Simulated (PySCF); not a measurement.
**C6H12N2OSi (SMILES C=C([SiH2]N)C(=O)C/C=N/C): density, localisation and related maps**

```xyz
22

C    -2.3732   -1.7859   -0.0676
C    -1.8629   -0.5876    0.1844
Si   -2.9177    0.9947    0.1699
N    -1.8033    2.2754   -0.0847
C    -0.4684   -0.3874    0.6045
O    -0.1816    0.2910    1.5663
C     0.5729   -1.0368   -0.2954
C     1.9584   -0.6143    0.0527
N     2.7016   -0.0811   -0.8055
C     4.0202    0.3481   -0.4633
H    -1.8074   -2.7019    0.0240
H    -3.4083   -1.9022   -0.3436
H    -3.7859    0.9664   -1.0081
H    -3.7208    1.0086    1.4023
H    -0.9697    2.2908    0.4846
H    -2.1523    3.2122   -0.2054
H     0.3518   -0.7830   -1.3337
H     0.4687   -2.1203   -0.1777
H     2.2580   -0.7744    1.0990
H     4.7304   -0.2024   -1.0824
H     4.2711    0.2048    0.5969
H     4.1078    1.4049   -0.7188
```

Geometry: GFN2-xTB.

The calculation used PySCF 2.14.0, PBE0/pcSseg-1, SCF density, gas phase, non-relativistic.

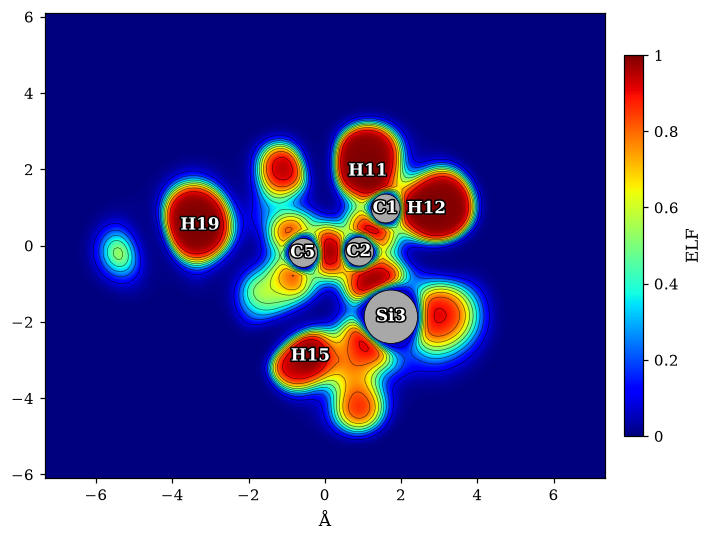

Figure 1. ELF on the plane of atoms C2, C1 and H12. Grey discs cover the atomic cores.

Question: Interpret the plot.

Answer:
- The plane passes through C, Si and H nuclei.
- C–C (1.33 Å): the ELF peaks at about 0.95 between the atoms: a short, multiple covalent bond.
- C–Si (1.90 Å): the ELF peaks at about 0.95 between the atoms: a shared electron pair.

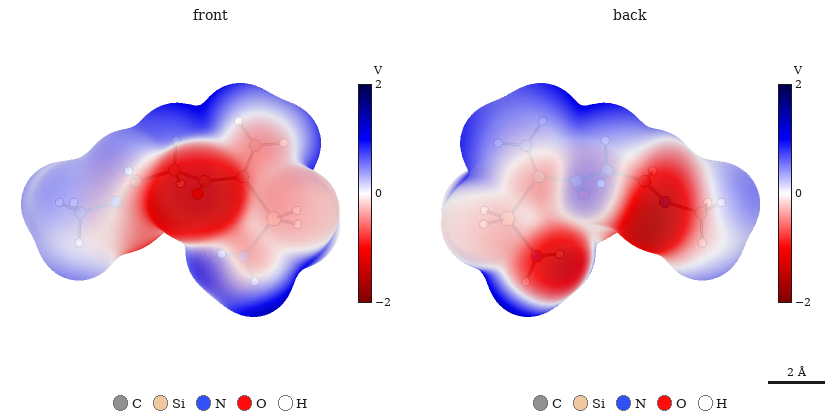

Figure 2. The electrostatic potential painted on the density surface at 0.001 e/bohr³, seen from the front and from behind; the colour scale runs from red (negative) to blue (positive).

Question: Which sites attract a positive test charge, and which a negative one?

Answer: A positive charge is drawn to the negative regions and a negative charge to the positive ones. The most negative region (about −1.5 V) lies over N9, the most positive (about +1.2 V) over H16. N9 is a likely acceptor of a hydrogen bond.

The PBE0/pcSseg-1 NMR shielding run behind this (22 atoms in its input) took 2 min on one thread of Arm Neoverse N1, with a peak memory of 1.1 GiB. The host was shared with other jobs.
